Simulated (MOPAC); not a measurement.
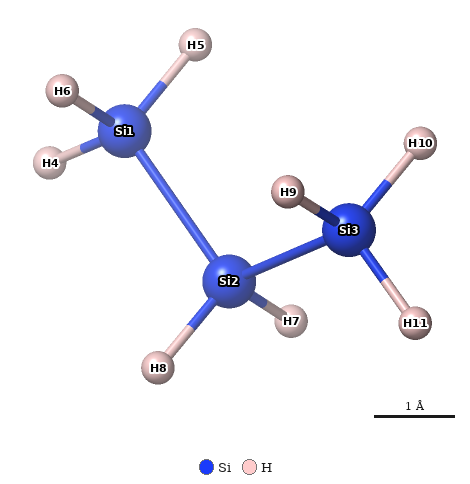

**Figure 1.** The structure (ball-and-stick view, seen at a tilt; atoms are numbered from 1 in the order of the input).

## Run report: Si₃H₈, frequency calculation (part 1 of 3)

- system: Si₃H₈
- method: PM3, closed shell (MOPAC 23.2.5)

The geometry was optimised with PM3.

The input (h8si3.mop)
```
PM3 THERMO(298,398,100) FORCE THREADS=1 AUX(PRECISION=6)
H8Si3

Si    -1.304998 +1     1.398490 +1    -0.541013 +1
Si    -0.473991 +1    -0.829812 +1    -0.304006 +1
Si     1.663023 +1    -0.775460 +1     0.764600 +1
H     -2.638318 +1     1.368609 +1    -1.201584 +1
H     -0.369507 +1     2.202764 +1    -1.373369 +1
H     -1.441272 +1     2.034332 +1     0.797604 +1
H     -0.342248 +1    -1.456820 +1    -1.645723 +1
H     -1.420652 +1    -1.629798 +1     0.517221 +1
H      1.539497 +1    -0.169876 +1     2.118368 +1
H      2.615493 +1     0.029270 +1    -0.047779 +1
H      2.190708 +1    -2.160503 +1     0.899448 +1
```

Launched with:
```bash
mopac h8si3.mop
```

Log
```
MOPAC v23.2.5
PM3 CALCULATION RESULTS

 *  PM3        - The PM3 Hamiltonian to be used
 *  FORCE      - FORCE CALCULATION SPECIFIED
 *  THREADS=1  - MULTI-THREADING NOT USED
 *  AUX        - OUTPUT AUXILIARY INFORMATION
 *  THERMO     - THERMODYNAMIC QUANTITIES TO BE CALCULATED
PM3 THERMO(298,398,100) FORCE THREADS=1 AUX(PRECISION=6)
 H8Si3

   ATOM   CHEMICAL          X               Y               Z
  NUMBER   SYMBOL      (ANGSTROMS)     (ANGSTROMS)     (ANGSTROMS)

     1      Si         -1.30499800  *   1.39849000  *  -0.54101300  *
     2      Si         -0.47399100  *  -0.82981200  *  -0.30400600  *
     3      Si          1.66302300  *  -0.77546000  *   0.76460000  *
     4       H         -2.63831800  *   1.36860900  *  -1.20158400  *
     5       H         -0.36950700  *   2.20276400  *  -1.37336900  *
     6       H         -1.44127200  *   2.03433200  *   0.79760400  *
     7       H         -0.34224800  *  -1.45682000  *  -1.64572300  *
     8       H         -1.42065200  *  -1.62979800  *   0.51722100  *
     9       H          1.53949700  *  -0.16987600  *   2.11836800  *
    10       H          2.61549300  *   0.02927000  *  -0.04777900  *
    11       H          2.19070800  *  -2.16050300  *   0.89944800  *

          CARTESIAN COORDINATES

    NO.       ATOM           X           Y           Z

     1        Si         -1.3050      1.3985     -0.5410
     2        Si         -0.4740     -0.8298     -0.3040
     3        Si          1.6630     -0.7755      0.7646
     4         H         -2.6383      1.3686     -1.2016
     5         H         -0.3695      2.2028     -1.3734
     6         H         -1.4413      2.0343      0.7976
     7         H         -0.3422     -1.4568     -1.6457
     8         H         -1.4207     -1.6298      0.5172
     9         H          1.5395     -0.1699      2.1184
    10         H          2.6155      0.0293     -0.0478
    11         H          2.1907     -2.1605      0.8994

           Empirical Formula: H8 Si3  =    11 atoms

      MOLECULAR POINT GROUP   :   C2v

      RHF CALCULATION, NO. OF DOUBLY OCCUPIED LEVELS = 10

          HEAT OF FORMATION =      21.710341 KCALS/MOLE

          CARTESIAN COORDINATE DERIVATIVES

   NUMBER  ATOM         X            Y            Z

     1      Si     -0.002379    -0.008433    -0.001306
     2      Si      0.002100    -0.009899     0.008516
     3      Si     -0.002212    -0.018367     0.014047
     4       H     -0.004134     0.000166    -0.000807
     5       H     -0.001282     0.005278    -0.003263
     6       H      0.001607     0.006431    -0.003430
     7       H      0.006475     0.012790    -0.007136
     8       H      0.005729     0.011195    -0.003994
     9       H      0.008402     0.014360    -0.009246
    10       H     -0.011986    -0.009936     0.007712
    11       H     -0.002322    -0.003585    -0.001093

 DIPOLE           X         Y         Z       TOTAL
 POINT-CHG.     0.006    -0.012     0.001     0.014
 HYBRID         0.010    -0.012    -0.001     0.016
 SUM            0.016    -0.024     0.000     0.029

          GRADIENT NORM =   0.04495

          MOLECULAR WEIGHT =   92.32

          ROTATIONAL CONSTANTS IN CM(-1)

          A =    0.28942287   B =    0.06515816   C =    0.05634727

           PRINCIPAL MOMENTS OF INERTIA IN UNITS OF 10**(-40)*GRAM-CM**2

          A =       96.7192   B =      429.6124   C =      496.7899

          ORIENTATION OF MOLECULE IN FORCE CALCULATION

    NO.       ATOM         X         Y         Z

     1         Si      -1.8536   -0.7592    0.0000
     2         Si       0.5364   -0.7592    0.0000
     3         Si       1.3347    1.4934    0.0000
     4          H      -2.3548   -2.1605    0.0052
     5          H      -2.3607   -0.0674   -1.2162
     6          H      -2.3611   -0.0583    1.2108
     7          H       1.0337   -1.4621   -1.2121
     8          H       1.0345   -1.4635    1.2109
     9          H       0.8614    2.2008    1.2208
    10          H       0.8351    2.2082   -1.2059
    11          H       2.8229    1.4972   -0.0161

    FIRST DERIVATIVES WILL BE USED IN THE CALCULATION OF SECOND DERIVATIVES

          ESTIMATED TIME TO COMPLETE CALCULATION =        0.52 SECONDS

    FOR POINT-GROUP C2v  THERE ARE   4 UNIQUE SYMMETRY FUNCTIONS.

 STEP:   1 TIME =     0.00 SECS, INTEGRAL =      0.00 TIME LEFT: 172799.99
 STEP:   2 TIME =     0.01 SECS, INTEGRAL =      0.01 TIME LEFT: 172799.98
 STEP:   3 TIME =     0.00 SECS, INTEGRAL =      0.01 TIME LEFT: 172799.98
 STEP:   4 TIME =     0.01 SECS, INTEGRAL =      0.02 TIME LEFT: 172799.98
 STEP:   5 TIME =     0.00 SECS, INTEGRAL =      0.02 TIME LEFT: 172799.98
 STEP:   6 TIME =     0.01 SECS, INTEGRAL =      0.02 TIME LEFT: 172799.97
 STEP:   7                       INTEGRAL =      0.02 TIME LEFT: 172799.97
 STEP:   8                       INTEGRAL =      0.02 TIME LEFT: 172799.97
 STEP:   9                       INTEGRAL =      0.02 TIME LEFT: 172799.97
 STEP:  10 TIME =     0.00 SECS, INTEGRAL =      0.02 TIME LEFT: 172799.97
 STEP:  11 TIME =     0.00 SECS, INTEGRAL =      0.02 TIME LEFT: 172799.97
 STEP:  12 TIME =     0.01 SECS, INTEGRAL =      0.03 TIME LEFT: 172799.96
 STEP:  13 TIME =     0.00 SECS, INTEGRAL =      0.03 TIME LEFT: 172799.96
 STEP:  14 TIME =     0.01 SECS, INTEGRAL =      0.04 TIME LEFT: 172799.95
 STEP:  15 TIME =     0.00 SECS, INTEGRAL =      0.04 TIME LEFT: 172799.95
 STEP:  16                       INTEGRAL =      0.04 TIME LEFT: 172799.95
 STEP:  17                       INTEGRAL =      0.04 TIME LEFT: 172799.95
 STEP:  18                       INTEGRAL =      0.04 TIME LEFT: 172799.95
 STEP:  19 TIME =     0.00 SECS, INTEGRAL =      0.04 TIME LEFT: 172799.95
 STEP:  20 TIME =     0.01 SECS, INTEGRAL =      0.05 TIME LEFT: 172799.95
 STEP:  21 TIME =     0.00 SECS, INTEGRAL =      0.05 TIME LEFT: 172799.95
 STEP:  22                       INTEGRAL =      0.05 TIME LEFT: 172799.95
 STEP:  23                       INTEGRAL =      0.05 TIME LEFT: 172799.95
 STEP:  24                       INTEGRAL =      0.05 TIME LEFT: 172799.95
 STEP:  25                       INTEGRAL =      0.05 TIME LEFT: 172799.95
 STEP:  26                       INTEGRAL =      0.05 TIME LEFT: 172799.95
 STEP:  27                       INTEGRAL =      0.05 TIME LEFT: 172799.95
 STEP:  28                       INTEGRAL =      0.05 TIME LEFT: 172799.95
 STEP:  29                       INTEGRAL =      0.05 TIME LEFT: 172799.95
 STEP:  30                       INTEGRAL =      0.05 TIME LEFT: 172799.95
 STEP:  31                       INTEGRAL =      0.05 TIME LEFT: 172799.95
 STEP:  32                       INTEGRAL =      0.05 TIME LEFT: 172799.95
 STEP:  33                       INTEGRAL =      0.05 TIME LEFT: 172799.95

(To convert to Hartree/Bohr^2, multiply by (10^(-21) x N x a0^2)/(4.184 x 627.51) =  0.0642)

           FORCE MATRIX IN MILLIDYNES/ANGSTROM

                 Si  1      Si  2      Si  3       H  4       H  5       H  6
 ------------------------------------------------------------------------------
    Si    1   5.266627
    Si    2   1.384106   4.825880
    Si    3   0.076301   1.384088   5.266627
     H    4   1.972465   0.098370   0.033828   2.103649
     H    5   1.976633   0.112315   0.003214   0.186048   2.108160
     H    6   1.976568   0.112081   0.003386   0.186062   0.185476   2.108160
     H    7   0.110560   1.961939   0.110615   0.004875   0.005107   0.039697
     H    8   0.110248   1.961895   0.110328   0.005123   0.039681   0.005137
     H    9   0.003266   0.112367   1.976761   0.000305   0.000982   0.001432
     H   10   0.003386   0.111946   1.976568   0.000310   0.001432   0.000982
     H   11   0.033952   0.097965   1.972626   0.015139   0.000350   0.000350

                  H  7       H  8       H  9       H 10       H 11
 ------------------------------------------------------------------
     H    7   2.063502
     H    8   0.183326   2.063502
     H    9   0.039847   0.005107   2.108160
     H   10   0.004895   0.039697   0.185476   2.108160
     H   11   0.005248   0.004875   0.186048   0.186062   2.103649

          HEAT OF FORMATION =      21.710341 KCALS/MOLE

          ZERO POINT ENERGY      36.081 KCAL/MOL

           NORMAL COORDINATE ANALYSIS (Total motion = 1 Angstrom)

   Root No.       1         2         3         4         5         6         7         8

                 1 B1      1 A2      1 A1      2 B1      2 A1      2 A2      1 B2      2 B2

                  63.0      65.8      76.7     302.9     364.2     378.5     394.1     436.9

           1   -0.0000    0.0000   -0.0358    0.0000    0.0737   -0.0000   -0.0057   -0.0634
           2   -0.0000    0.0000   -0.0563   -0.0000    0.0110    0.0000    0.0125   -0.0001
           3    0.0090   -0.0062   -0.0000   -0.0007   -0.0000   -0.0092   -0.0000    0.0000
           4   -0.0000    0.0000   -0.0337    0.0000   -0.0450   -0.0000    0.0070    0.0817
           5    0.0000   -0.0000    0.0477    0.0000    0.0637   -0.0000    0.0049    0.0577
           6   -0.0195   -0.0000   -0.0000   -0.0169   -0.0000    0.0000    0.0001   -0.0000
           7    0.0000   -0.0000    0.0651   -0.0000   -0.0349    0.0000    0.0099   -0.0212
           8    0.0000    0.0000    0.0149    0.0000   -0.0658   -0.0000   -0.0096   -0.0598
           9    0.0090    0.0062    0.0000   -0.0007    0.0000    0.0092   -0.0000    0.0000
          10    0.0000    0.0000    0.0597    0.0000    0.2091   -0.0000    0.1732   -0.0924
          11   -0.0000    0.0000   -0.0906   -0.0000   -0.0386    0.0000   -0.0538    0.0106
          12    0.1646    0.1574   -0.0000    0.0375   -0.0001    0.0596    0.0000   -0.0000
          13   -0.0179    0.0034   -0.0812   -0.0992    0.0072   -0.1377   -0.0957   -0.0508
          14   -0.1275   -0.1417   -0.0899    0.0067   -0.0449    0.0035   -0.0630    0.0132
          15   -0.0564   -0.0887    0.0002    0.0457   -0.0031    0.0526   -0.0042    0.0013
          16    0.0178   -0.0034   -0.0812    0.0992    0.0072    0.1377   -0.0958   -0.0508
          17    0.1275    0.1417   -0.0899   -0.0068   -0.0450   -0.0035   -0.0629    0.0132
          18   -0.0563   -0.0887   -0.0002    0.0457    0.0031    0.0526    0.0041   -0.0013
          19   -0.0096    0.0017   -0.0307    0.1140   -0.0477    0.1114   -0.0582    0.1540
          20    0.0136    0.0012    0.0434   -0.1613    0.0675    0.0787   -0.0412    0.1088
          21   -0.0313   -0.0000    0.0028    0.1265   -0.0026    0.0000    0.0001   -0.0000
          22    0.0096   -0.0017   -0.0307   -0.1140   -0.0477   -0.1114   -0.0583    0.1540
          23   -0.0136   -0.0012    0.0434    0.1614    0.0674   -0.0787   -0.0411    0.1088
          24   -0.0313   -0.0000   -0.0029    0.1265    0.0026    0.0000    0.0001   -0.0000
          25   -0.1262    0.1323    0.1119   -0.0268    0.0400    0.0427   -0.0913   -0.0045
          26    0.0258   -0.0505    0.0465   -0.0957   -0.0218    0.1310   -0.0692   -0.0523
          27   -0.0564    0.0887   -0.0001    0.0457    0.0032   -0.0526   -0.0043    0.0013
          28    0.1262   -0.1324    0.1118    0.0267    0.0400   -0.0427   -0.0913   -0.0045
          29   -0.0258    0.0505    0.0466    0.0957   -0.0217   -0.1310   -0.0693   -0.0523
          30   -0.0564    0.0887    0.0003    0.0457   -0.0031   -0.0526    0.0041   -0.0013
          31    0.0000   -0.0000    0.0654   -0.0000   -0.0334    0.0000    0.0072   -0.0209
          32   -0.0000    0.0000   -0.0865    0.0000   -0.2100   -0.0000    0.1812   -0.0907
          33    0.1646   -0.1573   -0.0000    0.0375    0.0000   -0.0596    0.0000   -0.0000

   Root No.       9        10        11        12        13        14        15        16

                 3 A1      3 B1      3 B2      3 A2      4 A1      4 B2      5 A1      4 B1

                 479.4     507.1     591.1     597.3     741.6     742.4     834.1     869.6

           1    0.0082    0.0000   -0.0029    0.0000    0.0149   -0.0148   -0.0042   -0.0000
           2   -0.0187   -0.0000    0.0088   -0.0000   -0.0010   -0.0024   -0.0023    0.0000
           3    0.0000   -0.0165   -0.0000    0.0136   -0.0000   -0.0000    0.0000   -0.0087
           4   -0.0170    0.0000   -0.0260    0.0000    0.0009    0.0062    0.0112   -0.0000
           5    0.0240    0.0000   -0.0184    0.0000   -0.0012    0.0044   -0.0159   -0.0000
           6    0.0000    0.0253    0.0000   -0.0000    0.0000    0.0000   -0.0000   -0.0023
           7    0.0149   -0.0000    0.0073   -0.0000   -0.0041   -0.0072    0.0036    0.0000
           8   -0.0140    0.0000   -0.0057    0.0000   -0.0143   -0.0131    0.0032   -0.0000
           9   -0.0001   -0.0165   -0.0000   -0.0136    0.0000   -0.0000   -0.0000   -0.0087
          10   -0.1781    0.0000    0.1153    0.0000   -0.1430    0.1191    0.0301    0.0000
          11    0.0515   -0.0000   -0.0332   -0.0000    0.0503   -0.0442   -0.0126    0.0000
          12    0.0001    0.0637    0.0000   -0.0476   -0.0000    0.0000    0.0000    0.2129
          13    0.1099   -0.1348    0.0214    0.0883   -0.1327    0.1353    0.0397    0.0752
          14    0.0713    0.0090   -0.0196   -0.0108   -0.0219    0.0357    0.0205    0.1072
          15    0.0073    0.0482   -0.0229   -0.0320    0.0437   -0.0355   -0.0042    0.0286
          16    0.1098    0.1348    0.0214   -0.0883   -0.1328    0.1352    0.0397   -0.0753
          17    0.0713   -0.0091   -0.0195    0.0108   -0.0219    0.0358    0.0205   -0.1071
          18   -0.0073    0.0482    0.0228   -0.0320   -0.0438    0.0354    0.0042    0.0286
          19   -0.0081   -0.0620    0.2295    0.2040   -0.0237   -0.0536   -0.1712    0.0049
          20    0.0115    0.0878    0.1621    0.1441    0.0335   -0.0379    0.2423   -0.0069
          21    0.0097   -0.0539    0.0001   -0.0000   -0.0280    0.0001   -0.2093    0.0038
          22   -0.0081    0.0620    0.2295   -0.2040   -0.0237   -0.0537   -0.1711   -0.0049
          23    0.0115   -0.0878    0.1622   -0.1441    0.0335   -0.0379    0.2422    0.0069
          24   -0.0096   -0.0539    0.0001   -0.0000    0.0281    0.0001    0.2093    0.0038
          25   -0.1039   -0.0366   -0.0113   -0.0193    0.0650    0.0788   -0.0326    0.1262
          26   -0.0797   -0.1301    0.0267   -0.0868    0.1179    0.1155   -0.0306    0.0351
          27   -0.0074    0.0482   -0.0229    0.0320   -0.0438   -0.0355    0.0042    0.0286
          28   -0.1039    0.0365   -0.0112    0.0193    0.0651    0.0789   -0.0326   -0.1260
          29   -0.0798    0.1301    0.0267    0.0868    0.1178    0.1155   -0.0306   -0.0352
          30    0.0072    0.0482    0.0228    0.0320    0.0438    0.0354   -0.0042    0.0286
          31    0.0110   -0.0000    0.0072   -0.0000    0.0004   -0.0019    0.0019    0.0000
          32    0.1851    0.0000    0.1198    0.0000    0.1516    0.1269   -0.0326    0.0000
          33   -0.0000    0.0637    0.0000    0.0476    0.0000    0.0000   -0.0000    0.2129

   Root No.      17        18        19        20        21        22        23        24

                 4 A2      5 B2      6 A1      5 B1      7 A1      8 A1      6 B2      6 B1

                 869.7     870.1     871.8    1877.5    1892.8    1894.4    1894.5    1895.0
```

Cost: the MOPAC run behind this (11 atoms in its input) took 0.08 s (wall time) on one thread of Arm Neoverse N1. The host was shared with other jobs, which can slow a run.
